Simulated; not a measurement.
# Layer-resolved density of states of Zr(0001)

The density of states of Zr(0001), projected onto the atoms of each layer (PBEsol, 18 × 18 k-points in the plane). Symbols along the top name the layers, the dashed line is the Fermi level. The brightest or darkest 1 % of values share one colour.

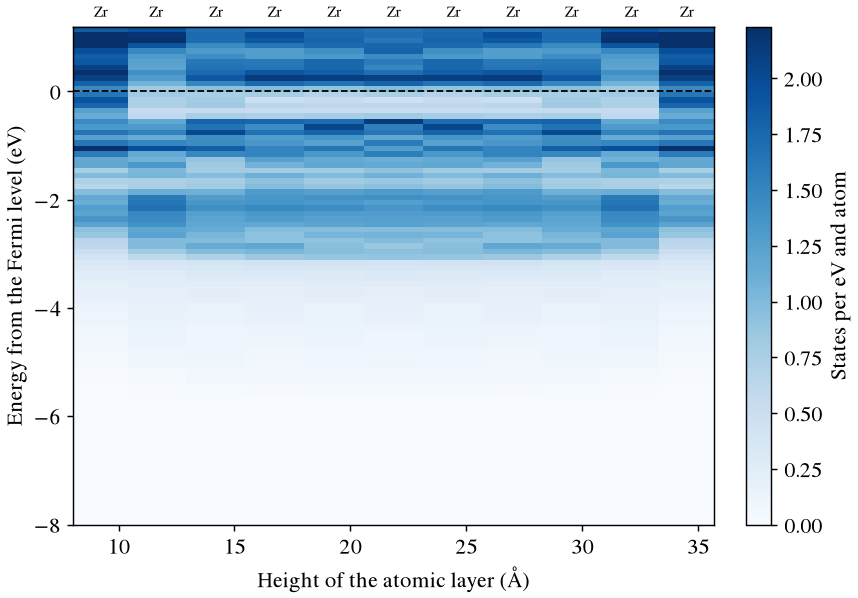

Within 1 eV of the Fermi level the lowest layer holds 1.75 states per eV and atom, the topmost 1.75 and the middle one 1.38. Of the filled states down to −8 eV, those at the surface spread less (root-mean-square width 1.05 eV) than those in the middle (1.09 eV), as atoms with fewer neighbours have narrower bands. Only some of the empty bands were computed, so the map stops below the last of them and may lack states near its top.

Measured cost: 1.9 min on 4 threads of Intel Xeon Platinum 8259CL at 2.50GHz (Skylake/Cascade Lake), shared host (SCF, bands and DOS, PBEsol, Zr, 11 atoms, k-mesh 18×18×1, cutoff 420 eV).
